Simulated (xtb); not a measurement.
**One shape, several levels: [SiP2H7]+ (SMILES P[SiH2][PH3+])**

Aim: a comparison of 4 runs (GFN-FF, GFN2-xTB, GFN0-xTB, GFN1-xTB) of [SiP2H7]+. 

The results are computed with xtb 6.7.1.

3 further runs of the same task are left out: 3 set aside as unsound or not needed.

## 1. Starting point

[SiP2H7]+ has 10 atoms, charge +1, and is taken as a singlet. As SMILES, `P[SiH2][PH3+]`. The coordinates come from a GFN2-xTB relaxation. This is one conformer, not always the lowest.

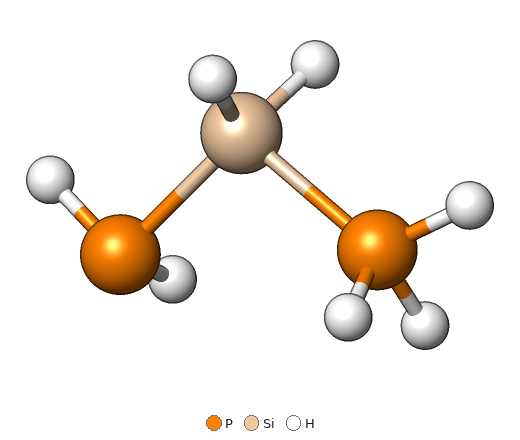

The structure, seen from a chosen angle (phosphorus orange, silicon light orange, hydrogen white).

## 2. Energy and forces at GFN-FF (run 1)

Input file struc.tmol:

```
$coord
     -3.751900042354      1.140487510734     -0.858729345552  p
      0.424432487591      1.680325572756     -0.840304515837  si
      1.702718827333     -1.826004559703      1.712129663433  p
     -3.793927551366     -0.687709131274     -2.766502354668  h
     -4.270951117005      3.128876236327     -2.501921799960  h
      1.308106217988      3.664405722784      0.872165298299  h
      2.260981719070      1.288169607374     -2.882814997639  h
      1.080356425449     -4.230303108065      0.926551616165  h
      0.805628041450     -1.954657114268      4.151255864272  h
      4.234554991845     -2.203609633926      2.188170571488  h
$end
```

Command:

```console
$ xtb struc.tmol --gfnff --chrg 1 --grad > out.txt
```

The program printed:

```text
* xtb version 6.7.1
[...]
         ::                     SUMMARY                     ::
         :::::::::::::::::::::::::::::::::::::::::::::::::::::
         :: total energy               0.542847949250 Eh    ::
         :: gradient norm              0.038019383836 Eh/a0 ::
         ::.................................................::
         :: bond energy               -0.846422241078 Eh    ::
         :: angle energy               0.019024090641 Eh    ::
         :: torsion energy             0.000040549106 Eh    ::
         :: repulsion energy           0.028617682649 Eh    ::
         :: electrostat energy         1.346373754378 Eh    ::
         :: dispersion energy         -0.004777975739 Eh    ::
         :: HB energy                 -0.000000004921 Eh    ::
         :: XB energy                  0.000000000000 Eh    ::
         :: bonded atm energy         -0.000007905787 Eh    ::
         :: external energy            0.000000000000 Eh    ::
         :: add. restraining           0.000000000000 Eh    ::
         :: total charge               1.000000000000 e     ::
[...]
molecular dipole:
                 x           y           z       tot (Debye)
 q only:       -0.089       0.081      -0.060       0.340
           -------------------------------------------------
          | TOTAL ENERGY                0.542847949250 Eh   |
          | GRADIENT NORM               0.038019383836 Eh/α |
           -------------------------------------------------
########################################################################
[WARNING] Runtime exception occurred
-1- gfnff_setup: Could not read topology file.
########################################################################
[...]
```

Standard error:

```text
normal termination of xtb
```

Wall time 0.031 s (1 thread of Intel Xeon Platinum 8259CL at 2.50GHz (Skylake/Cascade Lake), shared host).

## 3. Energy and forces at GFN2-xTB (run 2)

Input file geom.xyz:

```xyz
10
H7P2Si
P     -1.98542     0.60352    -0.45442
Si     0.22460     0.88919    -0.44467
P      0.90104    -0.96628     0.90602
H     -2.00766    -0.36392    -1.46397
H     -2.26009     1.65573    -1.32396
H      0.69222     1.93912     0.46153
H      1.19646     0.68167    -1.52552
H      0.57170    -2.23858     0.49031
H      0.42632    -1.03436     2.19675
H      2.24083    -1.16610     1.15793
```

Command:

```console
$ xtb geom.xyz --gfn2 --grad -c 1 --json > out.txt 2> xtb.err
```

The program printed:

```text
* xtb version 6.7.1
[...]
          :  # basis functions                  37          :
[...]
          :  # electrons                        20          :
[...]
          :  Hamiltonian                  GFN2-xTB          :
[...]
          :  net charge                          1          :
          :  unpaired electrons                  0          :
[...]
   *** convergence criteria satisfied after 13 iterations ***
[...]
         ::                     SUMMARY                     ::
         :::::::::::::::::::::::::::::::::::::::::::::::::::::
         :: total energy              -9.895073658026 Eh    ::
         :: gradient norm              0.000541191336 Eh/a0 ::
         :: HOMO-LUMO gap              4.062731082343 eV    ::
         ::.................................................::
         :: SCC energy                -9.973237629935 Eh    ::
         :: -> isotropic ES            0.102487732263 Eh    ::
         :: -> anisotropic ES         -0.008634498377 Eh    ::
         :: -> anisotropic XC         -0.001231644213 Eh    ::
         :: -> dispersion             -0.005621959134 Eh    ::
         :: repulsion energy           0.078163971909 Eh    ::
         :: add. restraining           0.000000000000 Eh    ::
         :: total charge               1.000000000000 e     ::
         :::::::::::::::::::::::::::::::::::::::::::::::::::::
[...]
        10        2.0000           -0.5587434             -15.2042 (HOMO)
        11                         -0.4094408             -11.1415 (LUMO)
[...]
     #   Z          covCN         q      C6AA      α(0)
     1  15 P        2.895     0.040   158.568    22.627
     2  14 Si       3.663     0.461    98.375    19.010
     3  15 P        3.842     0.050   158.019    22.581
     4   1 H        0.977     0.057     2.224     2.330
     5   1 H        0.977     0.061     2.177     2.306
     6   1 H        0.918    -0.003     3.119     2.762
     7   1 H        0.917     0.022     2.708     2.574
     8   1 H        0.977     0.098     1.796     2.094
     9   1 H        0.978     0.104     1.744     2.064
    10   1 H        0.977     0.110     1.692     2.033
[...]
     #   Z sym  total        # sym  WBO       # sym  WBO       # sym  WBO
 ---------------------------------------------------------------------------
     1  15 P    3.220 --     2 Si   1.154     5 H    0.950     4 H    0.939
     2  14 Si   3.610 --     1 P    1.154     6 H    0.859     7 H    0.850
                             3 P    0.565
     3  15 P    3.512 --     8 H    0.933     9 H    0.933    10 H    0.930
                             2 Si   0.565
     4   1 H    0.997 --     1 P    0.939
     5   1 H    0.995 --     1 P    0.950
     6   1 H    1.000 --     2 Si   0.859
     7   1 H    1.000 --     2 Si   0.850
     8   1 H    0.990 --     3 P    0.933
     9   1 H    0.989 --     3 P    0.933
    10   1 H    0.987 --     3 P    0.930
 ---------------------------------------------------------------------------
[...]
molecular dipole:
                 x           y           z       tot (Debye)
 q only:        0.353       0.035       0.050
   full:        0.457      -0.132      -0.049       1.216
molecular quadrupole (traceless):
[...]
          | TOTAL ENERGY               -9.895073658026 Eh   |
          | GRADIENT NORM               0.000541191336 Eh/α |
          | HOMO-LUMO GAP               4.062731082343 eV   |
           -------------------------------------------------
[...]
```

Standard error:

```text
normal termination of xtb
```

It took 0.063 s on 1 thread of Intel Xeon Platinum 8259CL at 2.50GHz (Skylake/Cascade Lake), shared host.

Run 3 isn't shown in full; the table further down has it.

## 4. Energy and forces at GFN1-xTB (run 4)

Input file start.xyz:

```xyz
10

P     -1.98542000     0.60352000    -0.45442000
Si     0.22460000     0.88919000    -0.44467000
P      0.90104000    -0.96628000     0.90602000
H     -2.00766000    -0.36392000    -1.46397000
H     -2.26009000     1.65573000    -1.32396000
H      0.69222000     1.93912000     0.46153000
H      1.19646000     0.68167000    -1.52552000
H      0.57170000    -2.23858000     0.49031000
H      0.42632000    -1.03436000     2.19675000
H      2.24083000    -1.16610000     1.15793000
```

Command:

```console
$ xtb start.xyz -c 1 --grad --json --gfn 1 | tee out.txt
```

The program printed:

```text
* xtb version 6.7.1
[...]
          :  # basis functions                  44          :
[...]
          :  # electrons                        20          :
[...]
          :  Hamiltonian                  GFN1-xTB          :
[...]
          :  net charge                          1          :
          :  unpaired electrons                  0          :
[...]
   *** convergence criteria satisfied after 11 iterations ***
[...]
         ::                     SUMMARY                     ::
         :::::::::::::::::::::::::::::::::::::::::::::::::::::
         :: total energy             -10.476402052112 Eh    ::
         :: gradient norm              0.021495042868 Eh/a0 ::
         :: HOMO-LUMO gap              4.541038530050 eV    ::
         ::.................................................::
         :: SCC energy               -10.552533728014 Eh    ::
         :: -> electrostatic           0.096974369161 Eh    ::
         :: repulsion energy           0.080038644768 Eh    ::
         :: dispersion energy         -0.003906968866 Eh    ::
         :: halogen bond corr.         0.000000000000 Eh    ::
         :: add. restraining           0.000000000000 Eh    ::
         :: total charge               1.000000000000 e     ::
         :::::::::::::::::::::::::::::::::::::::::::::::::::::
[...]
        10        2.0000           -0.5940518             -16.1650 (HOMO)
        11                         -0.4271717             -11.6239 (LUMO)
[...]
     #   Z sym  total        # sym  WBO       # sym  WBO       # sym  WBO
 ---------------------------------------------------------------------------
     1  15 P    3.220 --     2 Si   1.278     4 H    0.899     5 H    0.897
     2  14 Si   4.047 --     1 P    1.278     6 H    0.891     7 H    0.884
                             3 P    0.699
     3  15 P    3.530 --     8 H    0.908     9 H    0.907    10 H    0.906
                             2 Si   0.699
     4   1 H    0.989 --     1 P    0.899
     5   1 H    0.983 --     1 P    0.897
     6   1 H    0.992 --     2 Si   0.891
     7   1 H    0.993 --     2 Si   0.884
     8   1 H    0.978 --     3 P    0.908
     9   1 H    0.977 --     3 P    0.907
    10   1 H    0.973 --     3 P    0.906
 ---------------------------------------------------------------------------
[...]
          | TOTAL ENERGY              -10.476402052112 Eh   |
          | GRADIENT NORM               0.021495042868 Eh/α |
          | HOMO-LUMO GAP               4.541038530050 eV   |
           -------------------------------------------------
[...]
```

Standard error:

```text
normal termination of xtb
```

It took 0.05 s on 1 thread of Intel Xeon Platinum 8259CL at 2.50GHz (Skylake/Cascade Lake), shared host.

## 5. All runs side by side

```
run     level  energy (Eh)  dispersion energy (kJ/mol)  largest force (eV/Å)  wall time
  1    GFN-FF     0.542848                      -12.54                 1.290    0.031 s
  2  GFN2-xTB    -9.895074                      -14.76                 0.017    0.063 s
  3  GFN0-xTB    -8.907073                       -5.71                 1.007    0.043 s
  4  GFN1-xTB   -10.476402                      -10.26                 0.756     0.05 s
```

## 6. Results

```
                       quantity          value
            run 4: total energy   -10.47640 Eh
             run 4: HOMO energy      -16.16 eV
             run 4: LUMO energy      -11.62 eV
           run 4: HOMO–LUMO gap        4.54 eV
       run 4: dispersion energy  -10.26 kJ/mol
run 4: largest force on an atom     0.756 eV/Å
```

In words: Over runs 2, 3, 4 the HOMO–LUMO gap runs from 3.50 eV (GFN0-xTB) to 4.54 eV (GFN1-xTB). Force-field and semi-empirical energies have zeros of their own, so their totals don't compare. All runs together took 0.19 s, the longest 0.063 s.
